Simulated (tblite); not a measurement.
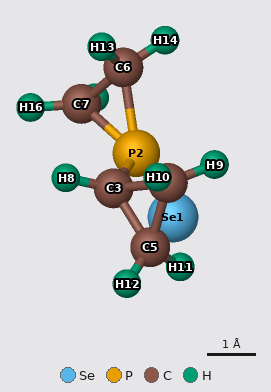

Starting structure of C₅H₉PSe. A ball-and-stick model, seen from a free direction.

Theory: GFN2-xTB geometry optimisation, gas phase (tblite).

```xyz
16

Se    0.3520   -2.0421    1.4543
P     0.6275   -0.4556    0.3950
C    -0.8519   -0.0792   -0.5763
C    -1.7764    0.8788    0.1818
C    -2.1444   -0.5951   -0.0059
C     1.8704    0.8536    0.1723
C     2.2394   -0.4831   -0.3838
H    -0.7250    0.1419   -1.6434
H    -1.4881    1.0996    1.2439
H    -2.3836    1.6038   -0.3537
H    -2.0159   -1.2971    0.8333
H    -2.9777   -0.8495   -0.6931
H     1.6376    1.6728   -0.5338
H     2.2772    1.2244    1.1248
H     3.0052   -1.0213    0.2206
H     2.3460   -0.6430   -1.4475
```

What does the optimiser find from here?

Answer. The energy falls by 124.4 kJ/mol in 105 geometry steps. The largest move after the best rigid fit is that of Se1, 1.43 Å. Largest moves by element: Se 1.43 Å, H 0.64 Å, C 0.36 Å, P 0.30 Å. Some distances before and after: Se1–P2 1.927 → 2.092 Å, C6–C7 1.494 → 1.541 Å, C4–C5 1.531 → 1.489 Å, C4–H9 1.122 → 1.082 Å. Bond angles that change, for instance: Se1–P2–C6 139.2° → 124.4°, Se1–P2–C7 110.8° → 124.3°, C3–P2–C7 120.4° → 108.7°. The run took 0.58 s on 1 thread of Arm Neoverse V2 (shared host).

Step by step:

```json
{"step": "0", "E − E(0), kJ/mol": "0.00"}
{"step": "1", "E − E(0), kJ/mol": "-57.00"}
{"step": "2", "E − E(0), kJ/mol": "-67.36"}
{"step": "3", "E − E(0), kJ/mol": "-79.26"}
{"step": "4", "E − E(0), kJ/mol": "-82.77"}
{"step": "5", "E − E(0), kJ/mol": "-89.36"}
{"step": "6", "E − E(0), kJ/mol": "-92.42"}
{"step": "7", "E − E(0), kJ/mol": "-95.84"}
{"step": "8", "E − E(0), kJ/mol": "-98.66"}
{"step": "9", "E − E(0), kJ/mol": "-101.75"}
{"step": "10", "E − E(0), kJ/mol": "-104.38"}
{"step": "15", "E − E(0), kJ/mol": "-111.94"}
{"step": "20", "E − E(0), kJ/mol": "-117.16"}
{"step": "25", "E − E(0), kJ/mol": "-119.74"}
{"step": "30", "E − E(0), kJ/mol": "-120.67"}
{"step": "35", "E − E(0), kJ/mol": "-121.29"}
{"step": "40", "E − E(0), kJ/mol": "-121.58"}
{"step": "45", "E − E(0), kJ/mol": "-121.91"}
{"step": "50", "E − E(0), kJ/mol": "-122.13"}
{"step": "55", "E − E(0), kJ/mol": "-122.21"}
{"step": "60", "E − E(0), kJ/mol": "-122.34"}
{"step": "65", "E − E(0), kJ/mol": "-122.42"}
{"step": "70", "E − E(0), kJ/mol": "-122.54"}
{"step": "75", "E − E(0), kJ/mol": "-122.68"}
{"step": "80", "E − E(0), kJ/mol": "-122.88"}
{"step": "85", "E − E(0), kJ/mol": "-123.11"}
{"step": "90", "E − E(0), kJ/mol": "-123.53"}
{"step": "95", "E − E(0), kJ/mol": "-124.11"}
{"step": "100", "E − E(0), kJ/mol": "-124.35"}
{"step": "105", "E − E(0), kJ/mol": "-124.40"}
```

Final geometry:

```xyz
16

Se    0.3663   -1.0662    2.5048
P     0.6353   -0.2401    0.6017
C    -0.8028    0.2017   -0.4282
C    -2.0299    0.6577    0.3068
C    -1.9981   -0.6989   -0.3055
C     2.0514    0.7977    0.1234
C     2.0419   -0.6158   -0.4902
H    -0.5567    0.6396   -1.3874
H    -1.9663    0.7206    1.3849
H    -2.6376    1.4269   -0.1455
H    -1.9128   -1.5456    0.3623
H    -2.5839   -0.8916   -1.1915
H     1.9074    1.6293   -0.5533
H     2.8008    0.9837    0.8815
H     2.7882   -1.3043   -0.1166
H     1.8890   -0.6859   -1.5587
```

After the run, drawn alike:

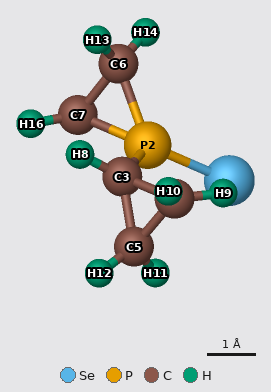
